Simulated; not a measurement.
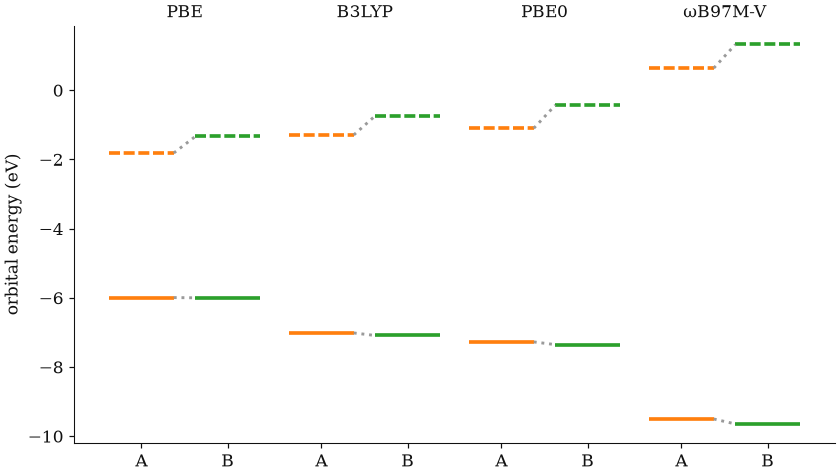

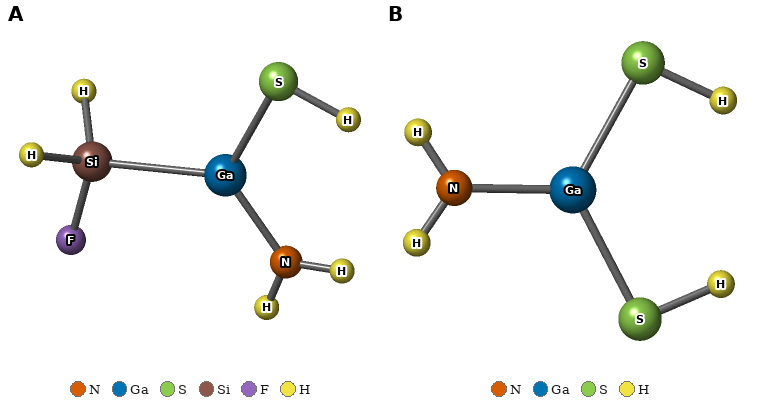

One change: A, GaSiNH₅SF (SMILES [NH2][Ga]([SH])[SiH2]F), becomes B, GaNH₄S₂ (SMILES [NH2][Ga]([SH])[SH]). SiH₂F (bound through Si) on Ga is replaced by SH. HOMO (solid) and LUMO (dashed) computed in def2-TZVPP at PBE0-D4/def2-TZVP geometries, both minima by their frequencies, gas phase. Empty levels above zero depend strongly on the basis.

> What does the change do to HOMO and LUMO?

PBE: the HOMO hardly moves, the LUMO rises by 0.48 eV, and the separation goes from 4.18 to 4.67 eV. B3LYP: the HOMO falls by 0.07 eV, the LUMO rises by 0.56 eV, and the separation goes from 5.72 to 6.35 eV. PBE0: the HOMO falls by 0.08 eV, the LUMO rises by 0.67 eV, and the separation goes from 6.18 to 6.92 eV. ωB97M-V: the HOMO falls by 0.14 eV, the LUMO rises by 0.68 eV, and the separation goes from 10.14 to 10.97 eV.

> Do the functionals agree on the effect?

They agree on the direction for both levels; the HOMO shift lies between −0.14 and −0.01 eV and the LUMO shift between 0.48 and 0.68 eV, while the separations themselves differ by up to 6.3 eV between functionals.

Caveats: one conformer of each flexible molecule.
